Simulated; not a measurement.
Single-point calculation of W3S2

W3S2 (Pn-3m, 10 atoms in the cell), computed with DFT PBE, scalar-relativistic, plane waves, PAW, spin-polarised.

The structure was made by swapping elements on the sites of another compound; it need not be a known phase. It belongs to a series of runs on one base structure; here: Mg3P2 type (Pn-3m, No. 224). Figures and captions count atoms from 1; the log counts them from 0 in places.

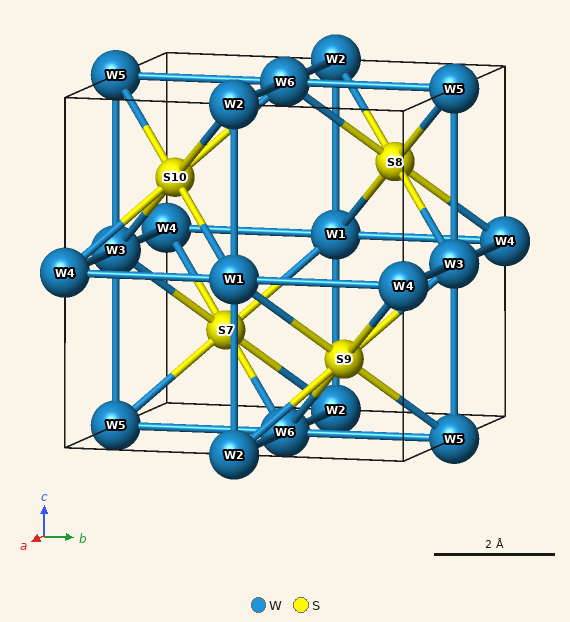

The structure (ball-and-stick view of the cell of the calculation, seen slightly off an axis; atoms are numbered from 1 in the order of the input). Near neighbours in the crystal (not all of them lie inside the picture): W has 4 S at 2.56 Å and 4 W at 2.96 Å; S has 6 W at 2.56 Å.

## Results in brief

- outcome: converged
- space group (tolerance 0.01 Å): Pn-3m (224)
- electrons treated: 108
- free energy: −65906.7165 eV
- Fermi energy: 12.840 eV
- gap on the k-point mesh: none (metallic)
- net moment of the cell: 3.16 μB
- integrated absolute moment: 3.25 μB
- pressure: −19.09 GPa
- largest force (length of the vector): under 0.001 eV/Å
- hardware: 1 thread of Intel Xeon (Sapphire Rapids), 192 GiB of memory available, shared host
- wall time: 54 s
- peak memory: 0.65 GiB

Warnings of the run: spin is on but no starting moments are given. Spin–orbit coupling is left out, which matters for W. The cell is under a tension of 19.1 GPa at this level, so it is not at its equilibrium volume.

## Input file
```yaml
crystal:
  lattice:
    - [5.9136581156, 0.0, 0.0]
    - [0.0, 5.9136581156, 0.0]
    - [0.0, 0.0, 5.9136581156]
  atoms:
    - { symbol: W, position: [0.0, 0.5, 0.5] }
    - { symbol: W, position: [0.0, 0.5, 0.0] }
    - { symbol: W, position: [0.5, 0.0, 0.5] }
    - { symbol: W, position: [0.0, 0.0, 0.5] }
    - { symbol: W, position: [0.5, 0.0, 0.0] }
    - { symbol: W, position: [0.5, 0.5, 0.0] }
    - { symbol: S, position: [0.25, 0.25, 0.25] }
    - { symbol: S, position: [0.25, 0.75, 0.75] }
    - { symbol: S, position: [0.75, 0.75, 0.25] }
    - { symbol: S, position: [0.75, 0.25, 0.75] }
basis:
  ecutwfc: 420
kpoints:
  mp_grid: { grid: [4, 4, 4] }
hamiltonian:
  xc: pbe
scf:
  occupations: { method: gaussian, width: 0.1 }
  lower_state_search: "off"
output:
  forces: true
  stress: true
  eigenvalues: true
  populations: true
magnetization:
  spin_polarized: true
```

Command:
```bash
dft run input.yaml --threads 1 --pin off --max-ram 2560MiB --backend cpu --events-out ev --progress --plain --runs-dir out
```

## What the program printed
```
band count auto-derived: 76 (N_el = 108.0; filled up to band 54; 65 by the electrons, moments and atoms)
Engine: dft, x86_64-unknown-linux-gnu
Pseudopotentials: kind: paw
Pseudopotential: W, paw, valence charge 14, recommended cutoff 420 eV (normal), W.paw
Pseudopotential: S, paw, valence charge 6, recommended cutoff 420 eV (normal), S.paw
Functional definition: PBE
  parameter kappa = 0.804
  parameter beta = 0.06672455060314922
  exchange = pbe_x(kappa = kappa, mu = beta*pi^2/3)
  correlation = pbe_c(beta = beta)
Crystal: 10 atoms, lattice volume = 206.809 Å³
Basis set: ecut = 420 eV, 3959 PW (Γ), exchange–correlation on 80×80×80 points (8 copies of the dense FFT grid, shifted against one another)
Bands: 76, of which v1, the nominal top of the filled ones, is band 54 counted from 1 (53 counted from 0)
Symmetry: 48 space group operations
Space group: Pn-3m (ITA 224), of the structure as read, at distance tolerance 5.9e-5 Å
k-points: 10 of 64
Non-local potential: W, projectors of the file, l = 0: 3, l = 1: 2, l = 2: 2, l = 3: 1
Non-local potential: S, projectors of the file, l = 0: 2, l = 1: 2, l = 2: 2
PAW form: soft (Blöchl's): semilocal exchange-correlation on the pseudo side does not see the compensation charge
PAW one-centre angular grid: W, 590 points (default); XC on 64 Gauss nodes
PAW one-centre angular grid: S, 110 points (default); XC on 64 Gauss nodes
Initial density: superposition of atomic densities (chi_scale 0.1, normalization cell, long waves kept (reshape's long-wave potential 0.00 eV rms))
Initial wavefunctions: pseudopotential atomic-orbital guess
Functional: x = pbe(κ = 0.804, μ = 0.2195149727645171), c = pbe(β = 0.06672455060314922)
iter 1 solved again at ethr=2.03e-3 eV; its pass at ethr=3.10e-3 eV (dr2=2.19e0 eV) is discarded
SCF iter   1: F=—  HF=-65907.272180 eV  |F-HF|=—  |Δ(HF+E_count)|=         —  Δρ=1.54e-2 (↑1.54e-2 ↓1.54e-2)  dr2=2.20e0  dr2_m=0.00e0  M=0.000 μB ∫|m|=0.000 μB  β_m=0.30  ethr=2.03e-3  ⟨swp⟩=1.3  Hψ=3980  notcnv=0
preconditioner: auto → Kerker (q_TF=auto, 2.448 Å⁻¹)  [metal: Δε(μ)=0.032 eV  Ē_g=7.317 eV  σ=0.100 eV  W_gap=0.17  n_scr=56 (ndim 8)  ℏωp=20.0 eV  f_vac=0.005  D(μ)=19.17/eV (n_scr^D=250)]
spin=Collinear: Kerker preconditioning applied to the charge; magnetization (m = ρ↑ − ρ↓) channel mixes plain (no charge-response kernel on spin).
SCF iter   2: F=—  HF=-65907.039937 eV  |F-HF|=—  |Δ(HF+E_count)|=   2.32e-1  Δρ=1.19e-2 (↑1.19e-2 ↓1.19e-2)  dr2=1.36e0  dr2_m=0.00e0  M=0.000 μB ∫|m|=0.000 μB  β_m=0.65  ethr=2.03e-3  ⟨swp⟩=1.0  Hψ=760  notcnv=0
SCF iter   3: F=—  HF=-65897.509571 eV  |F-HF|=—  |Δ(HF+E_count)|=    9.53e0  Δρ=5.97e-2 (↑5.97e-2 ↓5.60e-2)  dr2=1.90e-1  dr2_m=6.28e0  M=15.538 μB ∫|m|=15.538 μB  ethr=1.26e-3  ⟨swp⟩=2.5  Hψ=1323  notcnv=0
Mixer restart at iter 3: flushing history
SCF iter   4: F=—  HF=-65905.355820 eV  |F-HF|=—  |Δ(HF+E_count)|=         —  Δρ=2.25e-2 (↑1.99e-2 ↓2.25e-2)  dr2=1.23e-1  dr2_m=8.37e-1  M=9.316 μB ∫|m|=9.410 μB  β_m=0.65  ethr=1.76e-4  ⟨swp⟩=3.8  Hψ=3695  notcnv=0  defer=100
SCF iter   5: F=—  HF=-65906.061001 eV  |F-HF|=—  |Δ(HF+E_count)|=   7.05e-1  Δρ=1.38e-2 (↑1.32e-2 ↓1.38e-2)  dr2=3.90e-2  dr2_m=3.43e-1  M=7.677 μB ∫|m|=7.864 μB  β_m=0.79  ethr=1.14e-4  ⟨swp⟩=2.5  Hψ=2398  notcnv=0  defer=201
SCF iter   6: F=—  HF=-65906.631983 eV  |F-HF|=—  |Δ(HF+E_count)|=   5.71e-1  Δρ=4.29e-3 (↑4.29e-3 ↓4.23e-3)  dr2=8.53e-3  dr2_m=3.16e-2  M=4.826 μB ∫|m|=5.077 μB  β_m=0.91  ethr=3.61e-5  ⟨swp⟩=2.0  Hψ=2607  notcnv=0  defer=201
SCF iter   7: F=—  HF=-65906.707000 eV  |F-HF|=—  |Δ(HF+E_count)|=   7.50e-2  Δρ=1.13e-3 (↑9.18e-4 ↓1.13e-3)  dr2=1.13e-3  dr2_m=1.68e-3  M=3.842 μB ∫|m|=3.985 μB  β_m=0.96  ethr=7.89e-6  ⟨swp⟩=2.8  Hψ=2774  notcnv=0  defer=201
SCF iter   8: F=—  HF=-65906.712890 eV  |F-HF|=—  |Δ(HF+E_count)|=   5.89e-3  Δρ=5.94e-4 (↑5.94e-4 ↓5.42e-4)  dr2=1.71e-4  dr2_m=5.86e-4  M=3.688 μB ∫|m|=3.800 μB  β_m=0.98  ethr=1.05e-6  ⟨swp⟩=2.7  Hψ=3007  notcnv=0  defer=172
SCF iter   9: F=—  HF=-65906.715183 eV  |F-HF|=—  |Δ(HF+E_count)|=   2.29e-3  Δρ=3.55e-4 (↑3.22e-4 ↓3.55e-4)  dr2=7.65e-5  dr2_m=2.06e-4  M=3.508 μB ∫|m|=3.608 μB  β_m=0.99  ethr=1.58e-7  ⟨swp⟩=3.0  Hψ=2863  notcnv=0  defer=172
SCF iter  10: F=—  HF=-65906.716138 eV  |F-HF|=—  |Δ(HF+E_count)|=   9.55e-4  Δρ=1.81e-4 (↑1.81e-4 ↓1.68e-4)  dr2=1.00e-5  dr2_m=5.60e-5  M=3.359 μB ∫|m|=3.453 μB  β_m=0.99  ethr=7.08e-8  ⟨swp⟩=3.0  Hψ=2930  notcnv=0  defer=172
SCF iter  11: F=—  HF=-65906.716523 eV  |F-HF|=—  |Δ(HF+E_count)|=   3.85e-4  Δρ=3.52e-5 (↑2.71e-5 ↓3.52e-5)  dr2=5.13e-6  dr2_m=8.89e-7  M=3.190 μB ∫|m|=3.280 μB  β_m=1.00  ethr=9.29e-9  ⟨swp⟩=3.8  Hψ=3475  notcnv=0  defer=164
SCF iter  12: F=—  HF=-65906.716536 eV  |F-HF|=—  |Δ(HF+E_count)|=   1.39e-5  Δρ=1.73e-5 (↑1.73e-5 ↓1.42e-5)  dr2=1.28e-6  dr2_m=2.84e-7  M=3.178 μB ∫|m|=3.267 μB  β_m=1.00  ethr=4.75e-9  ⟨swp⟩=2.4  Hψ=2223  notcnv=0  defer=164
SCF iter  13: F=—  HF=-65906.716541 eV  |F-HF|=—  |Δ(HF+E_count)|=   4.30e-6  Δρ=5.19e-6 (↑3.56e-6 ↓5.19e-6)  dr2=1.16e-7  dr2_m=1.82e-8  M=3.159 μB ∫|m|=3.248 μB  β_m=1.00  ethr=1.19e-9  ⟨swp⟩=3.0  Hψ=2802  notcnv=0  defer=164
iter 14 did not close the SCF: its close was put off for a magnetic moment that had not settled (scf_convergence_deferred on its scf_iter line)
SCF iter  14: F=-65906.716541 eV  HF=-65906.716541 eV  |F-HF|=2.66e-9  |Δ(HF+E_count)|=   1.09e-7  Δρ=2.97e-6 (↑2.97e-6 ↓2.76e-6)  dr2=2.80e-8  dr2_m=1.32e-8  M=3.158 μB ∫|m|=3.247 μB  β_m=1.00  ethr=9.26e-11  ⟨swp⟩=10.2  Hψ=6537  notcnv=0
SCF iter  15: F=-65906.716541 eV  HF=-65906.716541 eV  |F-HF|=4.37e-11  |Δ(HF+E_count)|=   1.06e-7  Δρ=5.09e-7 (↑3.54e-7 ↓5.09e-7)  dr2=2.89e-9  dr2_m=1.35e-10  M=3.162 μB ∫|m|=3.251 μB  ethr=2.59e-11  ⟨swp⟩=2.0  Hψ=4889  notcnv=0
SCF 1 converged in 15 iterations: F = -65906.716541 eV  dr2 = 2.89e-9
  greatest PAW one-centre occupation: 1.000 electrons in one spin orbital (limit 2), on the W atom at site 4 (counted from 0), in its partial waves of l = 0
```

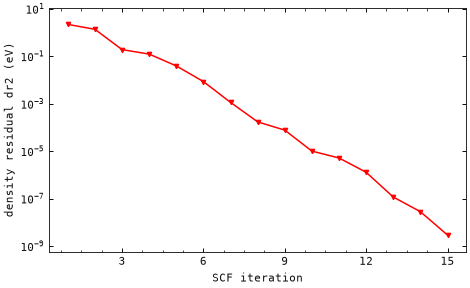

Convergence of the self-consistent field: density residual dr2 against the SCF iteration. The residual falls at every step.

```
SCF converged after 15 iterations
Magnetization: 3.1620 μB (55.5810 up, 52.4190 down)
Absolute magnetization: 3.2538 μB (∫|ρ↑−ρ↓|, with the PAW one-centre terms)
Spin contamination: 0.0399 ħ² per cell (⟨S²⟩ above its minimum at these occupations)
Per-site moments (μB) at R_I (Å): [(0.33633425754736995, 1.0562842449649075), (0.3363342575473703, 1.0562842449649077), (0.3363342575473702, 1.0562842449649075), (0.3363342575473703, 1.0562842449649077), (0.33633425754737, 1.0562842449649077), (0.33633425754737034, 1.0562842449649077), (0.010021064415696376, 1.0562842449649077), (0.010021064415696479, 1.0562842449649075), (0.01002106441569635, 1.0562842449649077), (0.01002106441569636, 1.0562842449649075)]
Free energy (F): -65906.716541 eV
Harris-Foulkes:  -65906.716541 eV  (|F-HF|=4.37e-11)
Internal energy: -65906.644074 eV  (E = F + TS)
E sigma→0 (E₀):  -65906.680307 eV
Entropy (-TS):   -0.072467 eV (-7.247 meV/atom)
Fermi energy:    12.839666 eV
--- Per-component energies (eV) ---
  E_band       = -1192.215137
  E_kinetic    = 3108.660661
  E_local      = -7004.646377  (includes V_loc(G=0)·N_el)
  E_nonlocal   = 125.420387
  E_hartree    = 2556.044450
  E_xc         = -1971.816088
  E_vxc        = -1759.243908  (∫ρ·V_xc dr)
  E_paw        = -53779.015466  (= ΣΔE_a)
  E_vpaw       = -774.497134  (= ΣTr[D̂ρ^β])
  E_aug_tail   = -0.000350  (compensation charges beyond the density's cutoff)
  E_ewald      = -8941.291289
  E_smearing   = -0.072467  (= −TS)
  E_closure    = 0.000000  (closes the sum)
  Σ components = -65906.716541   (vs F -65906.716541, Δ=0.00e0)
--- Forces (eV/Å), atoms counted from 1 ---
  atom   1  W      0.00000000     0.00000000     0.00000000
  atom   2  W     -0.00000000    -0.00000000     0.00000000
  atom   3  W     -0.00000000     0.00000000    -0.00000000
  atom   4  W     -0.00000000     0.00000000    -0.00000000
  atom   5  W      0.00000000     0.00000000    -0.00000000
  atom   6  W     -0.00000000     0.00000000     0.00000000
  atom   7  S      0.00000000    -0.00000000     0.00000000
  atom   8  S      0.00000000    -0.00000000     0.00000000
  atom   9  S      0.00000000    -0.00000000     0.00000000
  atom  10  S      0.00000000    -0.00000000     0.00000000
  max |Σ_I F_I| component: 2.31e-18 eV/Å
--- Stress (GPa, compression-positive) ---
      -19.092817       0.000000       0.000000
        0.000000     -19.092817       0.000000
        0.000000       0.000000     -19.092817
  P = ⅓ Tr σ = -19.0928 GPa (-190.928 kbar)
--- Band table (eV; the first three rows and the last of 20) ---
  k-point 0 ↑: bands = ["-61.5352", "-61.5238", "-61.5238", "-61.5017", "-61.5017", "-61.4909", "-26.0095", "-26.0095", "-26.0095", "-25.9953", "-25.9953", "-25.9953", "-25.8338", "-25.8338", "-25.8338", "-25.8224", "-25.8224", "-25.8224", "-25.5621", "-25.5621", "-25.5621", "-25.5604", "-25.5604", "-25.5604", "-2.4661", "-1.6627", "-1.6627", "-1.6627", "4.8091", "4.8091", "6.3119", "6.3119", "6.3119", "6.4344", "7.3357", "7.3357", "7.3357", "8.5424", "8.5424", "8.5424", "9.0936", "9.0936", "9.8727", "9.9164", "10.0128", "10.0128", "10.0128", "11.7059", "12.1093", "12.1093", "12.3879", "12.3879", "12.5557", "12.5557", "12.5557", "13.4489", "13.4489", "13.4489", "13.8615", "13.8615", "13.8615", "14.4476", "14.4476", "14.4476", "15.7085", "15.7756", "15.7756", "15.7756", "16.1530", "16.1530", "16.9260", "17.1567", "17.1567", "17.1567", "18.6693", "18.6693"]
  k-point 1 ↑: bands = ["-61.5331", "-61.5250", "-61.5206", "-61.5050", "-61.5006", "-61.4930", "-26.0070", "-26.0070", "-25.9955", "-25.9955", "-25.9509", "-25.9336", "-25.8356", "-25.8337", "-25.8337", "-25.8242", "-25.8242", "-25.8186", "-25.6273", "-25.6246", "-25.5625", "-25.5625", "-25.5607", "-25.5607", "-2.3495", "-1.7814", "-1.6610", "-1.6610", "4.9484", "5.1327", "5.9619", "6.4506", "6.4506", "6.6205", "6.8661", "7.2136", "7.2136", "8.0062", "8.4281", "8.4281", "9.3967", "9.4965", "9.9861", "10.1191", "10.2426", "10.2426", "10.3982", "12.0278", "12.1804", "12.2584", "12.3466", "12.5232", "12.5619", "12.5619", "12.6917", "13.1681", "13.2205", "13.2205", "13.4657", "13.4657", "13.6689", "14.4359", "14.5906", "14.5906", "14.7244", "15.5023", "15.6913", "15.8353", "15.8353", "15.8510", "16.2600", "16.6894", "17.8290", "17.8290", "18.6540", "18.7297"]
  k-point 2 ↑: bands = ["-61.5286", "-61.5286", "-61.5128", "-61.5128", "-61.4973", "-61.4973", "-26.0039", "-26.0039", "-25.9963", "-25.9963", "-25.8506", "-25.8506", "-25.8334", "-25.8334", "-25.8263", "-25.8263", "-25.7822", "-25.7822", "-25.7660", "-25.7660", "-25.5629", "-25.5629", "-25.5611", "-25.5611", "-2.0665", "-2.0665", "-1.6593", "-1.6593", "5.3647", "5.3647", "5.9476", "5.9476", "6.6905", "6.6905", "6.9859", "6.9859", "7.1861", "7.1861", "8.3342", "8.3342", "9.8571", "9.8571", "10.0566", "10.0566", "10.4902", "10.4902", "11.5953", "11.5953", "12.2811", "12.2811", "12.5013", "12.5013", "12.7024", "12.7024", "12.8146", "12.8146", "13.1130", "13.1130", "13.1279", "13.1279", "13.5747", "13.5747", "14.2816", "14.2816", "14.8523", "14.8523", "15.5047", "15.5047", "15.7851", "15.7851", "16.4450", "16.4450", "18.6271", "18.6271", "18.8314", "18.8314"]
  k-point 9 ↓: bands = ["-61.3299", "-61.3299", "-61.3299", "-61.3299", "-61.3299", "-61.3299", "-25.5982", "-25.5982", "-25.5982", "-25.5891", "-25.5891", "-25.5891", "-25.5853", "-25.5853", "-25.5853", "-25.5788", "-25.5788", "-25.5788", "-25.4956", "-25.4788", "-25.4731", "-25.4731", "-25.4666", "-25.4666", "-1.8335", "-1.8335", "-1.8335", "-1.7236", "5.6891", "5.6891", "5.6891", "6.7511", "6.7511", "6.7511", "6.9484", "6.9484", "7.4323", "8.0728", "8.0728", "8.0728", "11.1851", "11.1851", "11.1851", "11.5337", "11.5337", "11.5337", "11.7411", "11.8726", "11.8726", "12.4864", "12.4864", "12.4864", "12.4946", "12.4946", "12.4946", "12.5363", "12.5363", "12.5363", "12.7291", "12.7291", "12.7291", "13.6129", "14.5574", "14.5574", "14.5574", "14.7366", "14.7366", "14.7366", "16.4888", "16.4888", "16.7316", "17.3183", "17.3183", "17.3183", "18.4669", "18.4669"]
--- Löwdin populations: 10 sites ---
  site symbol       q [e]    m [muB]
     0      W     13.7896     0.5253
     1      W     13.7896     0.5253
     2      W     13.7896     0.5253
     3      W     13.7896     0.5253
     4      W     13.7896     0.5253
     5      W     13.7896     0.5253
     6      S      6.0283    -0.0203
     7      S      6.0283    -0.0203
     8      S      6.0283    -0.0203
     9      S      6.0283    -0.0203
  spilling = 0.010641 (of n_electrons = 108.000000)
```

## File populations.tsv
```
# site	symbol	l	j	q_up	q_dn
# orbitals = lowdin
# n_electrons = 108.000000
# spilling = 0.010641
0	W	0_5S	-	0.991944	0.991853
0	W	0_6S	-	0.366013	0.317200
0	W	1_5P	-	2.995999	2.995952
0	W	2_5D	-	2.803495	2.327157
1	W	0_5S	-	0.991944	0.991853
1	W	0_6S	-	0.366013	0.317200
1	W	1_5P	-	2.995999	2.995952
1	W	2_5D	-	2.803495	2.327157
2	W	0_5S	-	0.991944	0.991853
2	W	0_6S	-	0.366013	0.317200
2	W	1_5P	-	2.995999	2.995952
2	W	2_5D	-	2.803495	2.327157
3	W	0_5S	-	0.991944	0.991853
3	W	0_6S	-	0.366013	0.317200
3	W	1_5P	-	2.995999	2.995952
3	W	2_5D	-	2.803495	2.327157
4	W	0_5S	-	0.991944	0.991853
4	W	0_6S	-	0.366013	0.317200
4	W	1_5P	-	2.995999	2.995952
4	W	2_5D	-	2.803495	2.327157
5	W	0_5S	-	0.991944	0.991853
5	W	0_6S	-	0.366013	0.317200
5	W	1_5P	-	2.995999	2.995952
5	W	2_5D	-	2.803495	2.327157
6	S	0_3S	-	0.838264	0.836573
6	S	1_3P	-	2.165748	2.187699
7	S	0_3S	-	0.838264	0.836573
7	S	1_3P	-	2.165748	2.187699
8	S	0_3S	-	0.838264	0.836573
8	S	1_3P	-	2.165748	2.187699
9	S	0_3S	-	0.838264	0.836573
9	S	1_3P	-	2.165748	2.187699
```

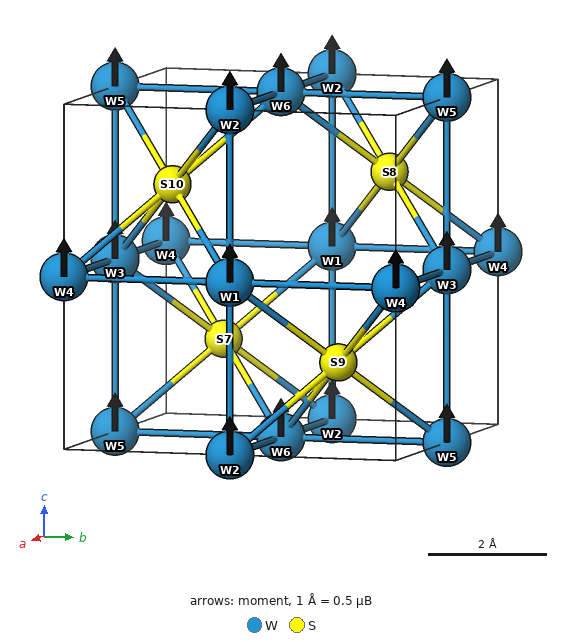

Magnetic moments of the sites as black arrows (ball-and-stick view of the cell of the calculation, seen slightly off an axis; atoms are numbered from 1 in the order of the input); small moments hardly show. The run is collinear, so the axis drawn is arbitrary. Site moments: all 6 W atoms (0.34 μB). They are counted near the atoms and needn't add up to the moment of the cell.

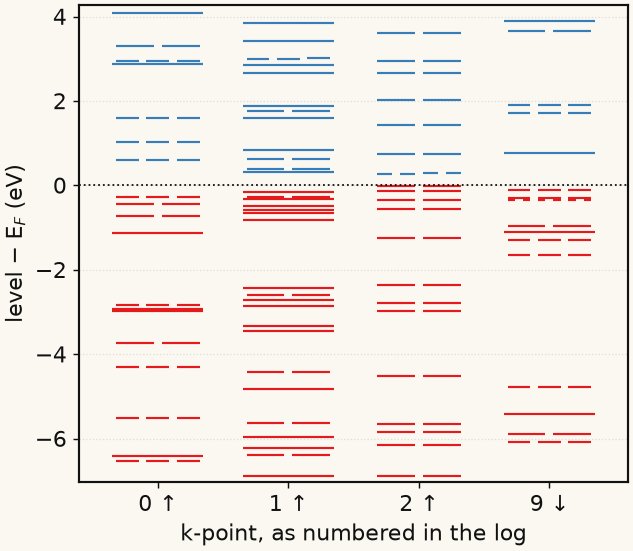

Kohn–Sham levels near the Fermi level (dotted) at the few k-points that the log prints; levels within 0.02 eV of each other stand side by side. The system is metallic on the full mesh.
